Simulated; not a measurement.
## Electronic structure of H7NOSi2···NH3 in real space

```xyz
15

Si   -0.1159   -0.0397    0.0847
O    -0.4495   -0.0802    1.7227
Si   -1.5566   -0.2425    2.9503
H    -2.6562   -1.1634    2.5323
H    -0.8601   -0.8170    4.1343
H    -2.1416    1.0809    3.3084
H     1.3514   -0.0053   -0.1193
H    -0.6452    1.2454   -0.4699
N    -0.9133   -1.3952   -0.6477
H    -1.4966   -1.9831   -0.0606
H    -1.2767   -1.3544   -1.5948
N     1.3611   -2.4941    1.1013
H     0.7906   -2.6060    0.2670
H     2.2121   -2.0172    0.8163
H     0.8605   -1.8606    1.7451
```

Not at a stationary point (largest force 0.7 eV/Å).

The calculation used an electronic-structure code, RKS B3LYP-D4/def2-SVP.

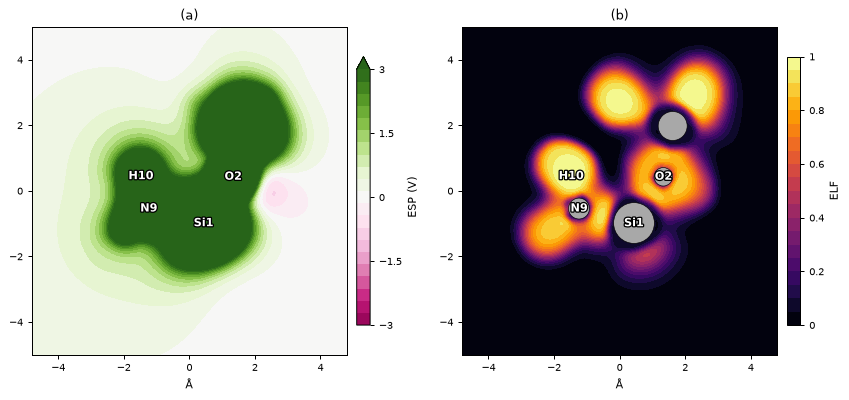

Figure 1. (a) molecular electrostatic potential; (b) ELF on the plane of atoms Si1, N9 and H10. Grey discs cover the atomic cores in the ELF map.

Q: Describe what can be read from this map.

A: The section cuts through Si, O, N and H sites. Si–O (1.67 Å): the ELF peaks at about 0.85 between the atoms, as expected for a polar covalent bond. Si–N (1.73 Å): the ELF peaks at about 0.90 between the atoms, as expected for a polar covalent bond. N–H (1.02 Å): the ELF climbs to about 1 towards the hydrogen, as it does in any bond to H (a covalent bond by its length). The ELF also peaks beside O2, away from the bonds: lone-pair regions. Outside the dense part of the complex the potential is most negative (−0.7 V) near O2.

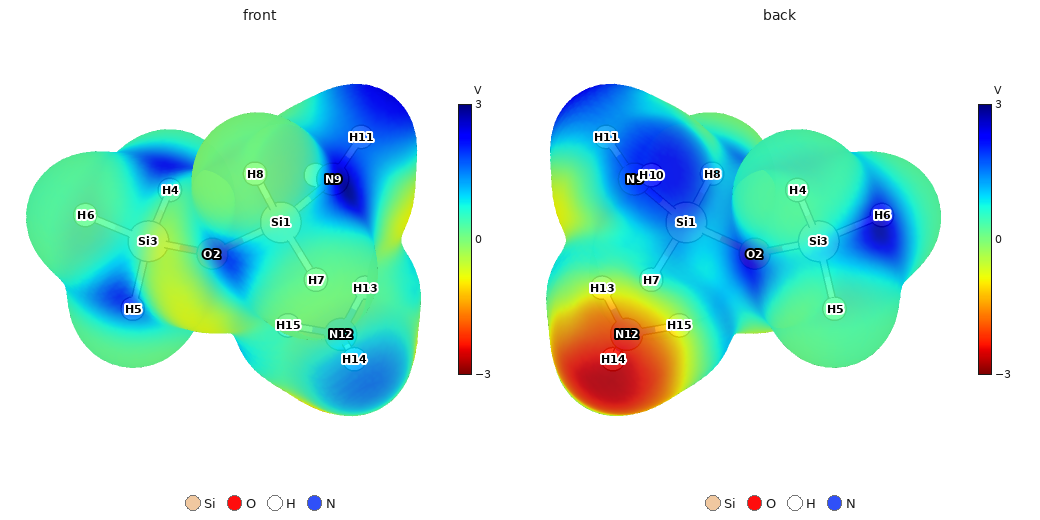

Figure 2. The electrostatic potential painted on the density surface at 0.004 e/bohr³, seen from the front and from behind; the colour scale runs from red (negative) to blue (positive).

Q: Which sites attract a positive test charge, and which a negative one?

A: A positive charge is drawn to the negative regions and a negative charge to the positive ones. The most negative region (about −2.5 V) lies over N12, the most positive (about +2.6 V) over Si1 and Si3. N12 is a likely acceptor of a hydrogen bond.

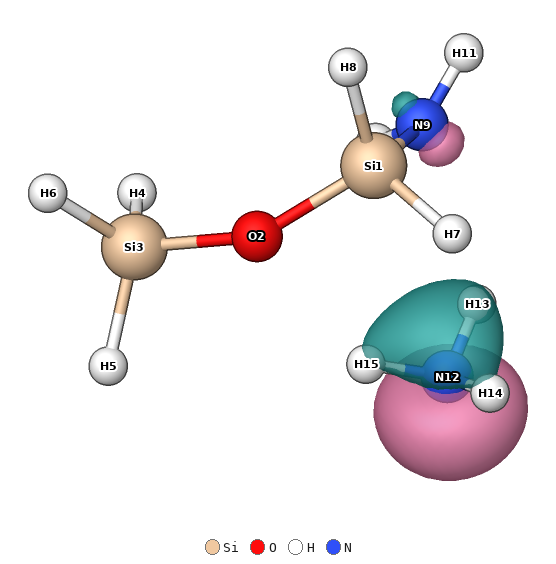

Figure 3. The HOMO at ±0.2 Å⁻³ᐟ² (teal and pink are the two phases), seen at a tilt.

Q: What is the character of this orbital?

A: Its weight (Hirshfeld) is mainly on N12 (about 75 %); largely a lone pair of N12. Its energy is −6.48 eV.

Run time: a run of the B3LYP-D4/def2-SVP relaxation behind this (15 atoms in its input) needed 24 s of wall time on 4 threads of Arm Neoverse V1, with a peak memory of 0.32 GiB. The command was `dft run input.yaml --threads 4 --pin off --max-ram 5120MiB --backend cpu --events-out ev --progress --plain --runs-dir out`. The host was shared, so the time is rough. The program was a development build.
